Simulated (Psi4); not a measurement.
**Run report: RuH6 (charge −4), excited-state calculation**

- system: RuH6, charge −4
- method: TDDFT (CAM-B3LYP)/def2-SVP, RKS, core potentials def2 (Psi4 1.11)

The geometry comes from this level: GFN2-xTB.

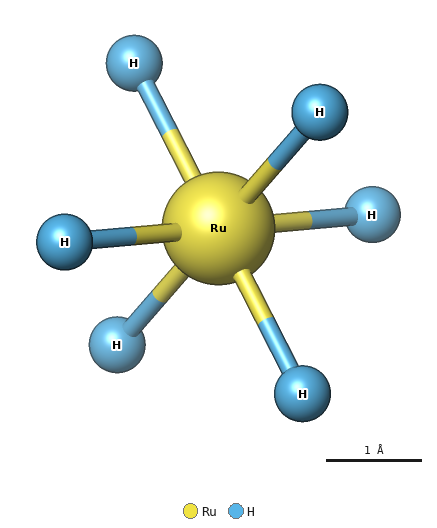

Fig. 1: The input geometry (ball-and-stick view, seen on its broad side). Sticks mark near contacts. Bond lengths as drawn: H–Ru 2.13 Å.

## Results in brief

- outcome: converged
- total energy: −97.305106 hartree
- basis functions: 61
- HOMO: 13.17 eV
- LUMO: 19.82 eV
- lowest excitation: 1.51 eV
- hardware: 1 thread of Intel Xeon @ 2.50GHz (Skylake/Cascade Lake), 16 GiB of memory available, shared host
- wall time: 1.8 min
- peak memory: 0.92 GiB

The record of the run, not the program, notes: unbound anion.

## Input file (h6ru.py)
```python
import psi4

psi4.set_memory('1600 MB')
psi4.set_num_threads(1)
psi4.set_output_file('psi4.out', False)

m = psi4.geometry("""
-4 1
Ru    -0.000040     0.000290     0.000000
H     -0.018330    -0.010580     2.131530
H      0.020690     0.012090    -2.131490
H      2.131450     0.005880     0.018620
H     -2.131570    -0.008080    -0.019320
H     -0.008040     2.131790     0.012090
H      0.005850    -2.131380    -0.011420
symmetry c1
""")

psi4.set_options({
    'basis': 'def2-SVP',
    'puream': True,
    'scf_type': 'pk',
    'dft_radial_points': 99,
    'dft_spherical_points': 590,
    'save_jk': True,
})

from psi4.driver.procrouting.response.scf_response import tdscf_excitations
energy_value, wavefunction = psi4.energy("cam-b3lyp", return_wfn=True)
states = tdscf_excitations(wavefunction, states=3, tda=False)
for k, s in enumerate(states, 1):
    print(f"root {k}: {s['EXCITATION ENERGY'] * 27.211386:.4f} eV  f = {s['OSCILLATOR STRENGTH (LEN)']:.4f}  {s['SYMMETRY']}")
print(f'total energy {energy_value:.8f} hartree = {energy_value * 27.211386:.5f} eV')
```

Run as:
```bash
python h6ru.py
```

## The program's output
```
Psi4 1.11 release

   => Loading Basis Set <=

    Name: DEF2-SVP
    Role: ORBITAL
    Keyword: BASIS

    !!!  WARNING: ECP capability is in beta. Please check occupations closely.  !!!

         ---------------------------------------------------------
                                   SCF
                              RKS Reference
                        1 Threads,   1525 MiB Core
         ---------------------------------------------------------

  ==> Geometry <==

    Molecular point group: c1
    Full point group: C1

    Geometry (in Angstrom), charge = -4, multiplicity = 1:

       Center              X                  Y                   Z               Mass
    ------------   -----------------  -----------------  -----------------  -----------------
         RU          -0.000002707418     0.000018858566    -0.000000093359   101.904344100000
         H           -0.018292707418    -0.010851141434     2.131529906641     1.007825032230
         H            0.020727292582     0.011818858566    -2.131490093359     1.007825032230
         H            2.131487292582     0.005608858566     0.018619906641     1.007825032230
         H           -2.131532707418    -0.008351141434    -0.019320093359     1.007825032230
         H           -0.008002707418     2.131518858566     0.012089906641     1.007825032230
         H            0.005887292582    -2.131651141434    -0.011420093359     1.007825032230

  Running in c1 symmetry.

  Rotational constants: A =      0.92045  B =      0.92033  C =      0.92013 [cm^-1]
  Rotational constants: A =  27594.47399  B =  27590.87468  C =  27584.67086 [MHz]
  Nuclear repulsion =   26.310951684261166

  Charge       = -4
  Multiplicity = 1
  Electrons    = 26
  Nalpha       = 13
  Nbeta        = 13

  ==> Algorithm <==

  SCF Algorithm Type is PK.
  DIIS enabled.
  MOM disabled.
  Fractional occupation disabled.
  Guess Type is SAD.
  Energy threshold   = 1.00e-06
  Density threshold  = 1.00e-06
  Integral threshold = 1.00e-12

  ==> Primary Basis <==

  Basis Set: DEF2-SVP
    Blend: DEF2-SVP
    Number of shells: 29
    Number of basis functions: 61
    Number of Cartesian functions: 66
    Spherical Harmonics?: true
    Max angular momentum: 3

  Core potential: DEF2-SVP
    Number of shells: 4
    Number of ECP primitives: 14
    Number of ECP core electrons: 28
    Max angular momentum: 3

  ==> DFT Potential <==

   => LibXC <=

    Version 7.1.2

   => Composite Functional: CAM-B3LYP <=

    CAM-B3LYP Hyb-GGA Exchange-Correlation Functional

    Deriv               =              1
    GGA                 =           TRUE
    Meta                =          FALSE

    Exchange Hybrid     =           TRUE
    MP2 Hybrid          =          FALSE

   => Exchange Functionals <=

    0.3500         Becke 88 [omega = 0.3300]
    0.4600   Short-range recipe for B88 functional - erf [omega = 0.3300]

   => Exact (HF) Exchange <=

    0.4600            HF,LR [omega = 0.3300]
    0.1900               HF

   => Correlation Functionals <=

    0.1900   Vosko, Wilk & Nusair (VWN5)
    0.8100   Lee, Yang & Parr

   => LibXC Density Thresholds  <==

    XC_HYB_GGA_XC_CAM_B3LYP:  1.00E-14

   => Molecular Quadrature <=

    Radial Scheme          =       TREUTLER
    Pruning Scheme         =           NONE
    Nuclear Scheme         =       TREUTLER

    Blocking Scheme        =         OCTREE
    BS radius alpha        =              1
    Pruning alpha          =              1
    Radial Points          =             99
    Spherical Points       =            590
    Total Points           =         395355
    Total Blocks           =           2848
    Max Points             =            256
    Max Functions          =             61
    Weights Tolerance      =       1.00E-15

  ==> Integral Setup <==

  Using in-core PK algorithm.
   Calculation information:
      Number of atoms:                   7
      Number of AO shells:              29
      Number of primitives:             49
      Number of atomic orbitals:        66
      Number of basis functions:        61

      Integral cutoff                 1.00e-12
      Number of threads:                 1

  Performing in-core PK
  Using 5366658 doubles for integral storage.
  We computed 94398 shell quartets total.
  Whereas there are 94830 unique shell quartets.

  Computing range-separated integrals for PK
  We computed 94398 wK shell quartets total.
  Whereas there are 94830 wK unique shell quartets.

  ==> DiskJK: Disk-Based J/K Matrices <==

    J tasked:                  Yes
    K tasked:                  Yes
    wK tasked:                 Yes
    Omega:               3.300E-01
    Memory [MiB]:              507
    Schwarz Cutoff:          1E-12

  Cached 100.0% of DFT collocation blocks in 0.622 [GiB].

  Minimum eigenvalue in the overlap matrix is 2.1967431474E-02.
  Reciprocal condition number of the overlap matrix is 5.3970009309E-03.
    Using symmetric orthogonalization.

  ==> Pre-Iterations <==

  SCF Guess: Superposition of Atomic Densities via on-the-fly atomic UHF (no occupation information).

   -------------------------
    Irrep   Nso     Nmo
   -------------------------
     A         61      61
   -------------------------
    Total      61      61
   -------------------------

  ==> Iterations <==

                        Total Energy        Delta E     RMS |[F,P]|

   @RKS iter SAD:   -97.31298724388556   -9.73130e+01   0.00000e+00
   @RKS iter   1:   -97.06720623973376    2.45781e-01   6.24972e-03 ADIIS/DIIS
   @RKS iter   2:   -97.15242522024229   -8.52190e-02   8.32062e-03 ADIIS/DIIS
   @RKS iter   3:   -97.29072407920498   -1.38299e-01   2.62294e-03 ADIIS/DIIS
   @RKS iter   4:   -97.30443659377650   -1.37125e-02   4.39026e-04 ADIIS/DIIS
   @RKS iter   5:   -97.30506106172263   -6.24468e-04   7.74784e-05 DIIS
   @RKS iter   6:   -97.30509199776679   -3.09360e-05   1.65558e-05 DIIS
   @RKS iter   7:   -97.30510087550209   -8.87774e-06   1.02926e-05 DIIS
   @RKS iter   8:   -97.30510494685720   -4.07136e-06   3.93769e-06 DIIS
   @RKS iter   9:   -97.30510557298729   -6.26130e-07   1.88762e-06 DIIS
   @RKS iter  10:   -97.30510565654215   -8.35549e-08   9.78969e-07 DIIS
  Energy and wave function converged.

  ==> Post-Iterations <==

   Electrons on quadrature grid:
      Ntotal   =   26.0000006538 ; deviation = 6.538e-07

    Orbital Energies [Eh]
    ---------------------

    Doubly Occupied:

       1A     -2.313845     2A     -1.147713     3A     -1.147702
       4A     -1.147694     5A      0.339213     6A      0.410985
       7A      0.410990     8A      0.414759     9A      0.414772
      10A      0.414796    11A      0.483863    12A      0.483869
      13A      0.483876

    Virtual:

      14A      0.728438    15A      0.728441    16A      0.728443
      17A      0.730564    18A      0.747429    19A      0.747432
      20A      0.919361    21A      1.093568    22A      1.093589
      23A      1.093602    24A      1.151493    25A      1.151497
      26A      1.181919    27A      1.181924    28A      1.181929
      29A      1.411417    30A      1.433212    31A      1.433238
      32A      1.433258    33A      1.648076    34A      1.648087
      35A      2.252687    36A      2.252693    37A      2.252697
      38A      2.259858    39A      2.259858    40A      2.259863
      41A      2.269990    42A      2.270010    43A      2.270022
      44A      2.381659    45A      2.473633    46A      2.473733
      47A      2.473809    48A      2.475168    49A      2.475226
      50A      2.475264    51A      2.726169    52A      2.733969
      53A      2.733975    54A      2.733980    55A      2.778574
      56A      2.778583    57A      2.824690    58A      2.867741
      59A      2.867754    60A      2.867778    61A     45.638559

    Final Occupation by Irrep:
              A
    DOCC [    13 ]
    NA   [    13 ]
    NB   [    13 ]

  @RKS Final Energy:   -97.30510565654215

   => Energetics <=

    Nuclear Repulsion Energy =             26.3109516842611662
    One-Electron Energy =                -237.8750338452941833
    Two-Electron Energy =                 122.8038368046687765
    DFT Exchange-Correlation Energy =      -8.5448603001779109
    Empirical Dispersion Energy =           0.0000000000000000
    VV10 Nonlocal Energy =                  0.0000000000000000
    Total Energy =                        -97.3051056565421533

Computation Completed

Properties will be evaluated at   0.000000,   0.000000,   0.000000 [a0]

Properties computed using the SCF density matrix

 Multipole Moments:

 ------------------------------------------------------------------------------------
     Multipole            Electronic (a.u.)      Nuclear  (a.u.)        Total (a.u.)
 ------------------------------------------------------------------------------------

 L = 1.  Multiply by 2.5417464519 to convert [e a0] to [Debye]
 Dipole X            :         -0.0004911            0.0004355           -0.0000556
 Dipole Y            :          0.0042324           -0.0030332            0.0011992
 Dipole Z            :         -0.0000364            0.0000150           -0.0000214
 Magnitude           :                                                    0.0012006

 ------------------------------------------------------------------------------------

	total time  =         20 seconds =       0.33 minutes

******************************************************************************************
**********                               WARNING                                **********
**********       The names of excited state variables changed between 1.5       **********
**********     and 1.6. For a quick solution, remove the symmetry specifier     **********
**********   from the variable name. For full details, see 'Notes on Psivars'   **********
**********                        in the documentation.                         **********
******************************************************************************************

         ---------------------------------------------------------
                         TDSCF excitation energies
         ---------------------------------------------------------

  ==> Options <==

     Residual threshold  : 1.0000e-04
     Initial guess       : denominators
     Reference           : RHF
     Solver type         : RPA (Hamiltonian)

  ==> Requested Excitations <==

      3 singlet states with A symmetry

  ==> Seeking the lowest 3 singlet states with A symmetry

                        Generalized Hamiltonian Solver

  ==> Options <==

    Max number of iterations        = 60
    Eigenvector tolerance           = 1.0000e-04
    Max number of expansion vectors = 600

  => Iterations <=
                              Max[D[value]]     Max[|R|]   # vectors
  HamiltonianSolver iter   1:   1.30798e-01  3.82520e-02     12
  HamiltonianSolver iter   2:   3.89496e-04  5.38331e-03     18
  HamiltonianSolver iter   3:   3.70172e-04  6.68210e-02     24
  HamiltonianSolver iter   4:   6.46608e-03  2.39399e-01     30
  HamiltonianSolver iter   5:   5.99531e-02  2.29119e-01     36
  HamiltonianSolver iter   6:   1.69538e-02  5.25520e-02     42
  HamiltonianSolver iter   7:   2.01458e-03  6.97067e-02     48
  HamiltonianSolver iter   8:   1.75456e-02  2.21309e-01     54
  HamiltonianSolver iter   9:   1.49803e-02  3.56281e-02     60
  HamiltonianSolver iter  10:   3.00582e-04  3.73070e-03     66
  HamiltonianSolver iter  11:   3.89306e-06  6.38221e-04     72
  HamiltonianSolver iter  12:   6.59807e-08  9.84677e-05     78      Converged

******************************************************************************************
**********                               WARNING                                **********
**********  Length-gauge rotatory strengths are **NOT** gauge-origin invariant  **********
******************************************************************************************

                                    Excitation Energy         Total Energy        Oscillator Strength             Rotatory Strength
     #   Sym: GS->ES (Trans)        au              eV              au          au (length)    au (velocity)    au (length)    au (velocity)
    ---- -------------------- --------------- --------------- --------------- --------------- --------------- --------------- ---------------
     1        A->A (1 A)       0.05533         1.50554        -97.24978        0.0000          0.0000         -0.0003          0.0007
     2        A->A (1 A)       0.05533         1.50558        -97.24978        0.0000          0.0000          0.0001         -0.0000
     3        A->A (1 A)       0.05533         1.50570        -97.24977        0.0000          0.0000          0.0002         -0.0003

Contributing excitations and de-excitations
Only contributions with abs(coeff) > 1.00e-01 will be printed:

Excited State    1 (1 A):   0.05533 au   823.52 nm f = 0.0000
  Sums of squares: Xssq =  1.001536e+00; Yssq =  1.535701e-03; Xssq - Yssq =  1.000000e+00
     11a  ->  18a     0.352832 (12.449%)
     12a  ->  18a     0.475061 (22.568%)
     13a  ->  18a    -0.248455 ( 6.173%)
     13a  ->  19a     0.751441 (56.466%)

Excited State    2 (1 A):   0.05533 au   823.50 nm f = 0.0000
  Sums of squares: Xssq =  1.001536e+00; Yssq =  1.536027e-03; Xssq - Yssq =  1.000000e+00
     11a  ->  18a     0.399816 (15.985%)
     12a  ->  18a    -0.763355 (58.271%)
     12a  ->  19a    -0.355252 (12.620%)
     13a  ->  18a    -0.243508 ( 5.930%)
     13a  ->  19a     0.252000 ( 6.350%)

Excited State    3 (1 A):   0.05533 au   823.43 nm f = 0.0000
  Sums of squares: Xssq =  1.001536e+00; Yssq =  1.536157e-03; Xssq - Yssq =  1.000000e+00
     11a  ->  18a     0.258561 ( 6.685%)
     11a  ->  19a    -0.794635 (63.144%)
     12a  ->  18a     0.189849 ( 3.604%)
     12a  ->  19a    -0.120785 ( 1.459%)
     13a  ->  18a    -0.416960 (17.386%)
     13a  ->  19a    -0.266115 ( 7.082%)

******************************************************************************************
**********                               WARNING                                **********
**********       The names of excited state variables changed between 1.5       **********
**********     and 1.6. For a quick solution, remove the symmetry specifier     **********
**********   from the variable name. For full details, see 'Notes on Psivars'   **********
**********                        in the documentation.                         **********
******************************************************************************************
```

## Standard output
```
root 1: 1.5055 eV  f = 0.0000  A
root 2: 1.5056 eV  f = 0.0000  A
root 3: 1.5057 eV  f = 0.0000  A
total energy -97.30510566 hartree = -2647.80679 eV
```

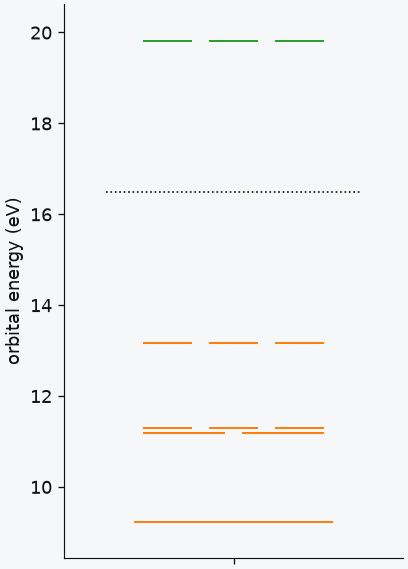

Fig. 2: Orbital energies near the frontier; the dotted line parts filled from empty levels, and levels within 0.02 eV of each other stand side by side. Highest filled 13.17 eV, lowest empty 19.82 eV, 6.65 eV apart.
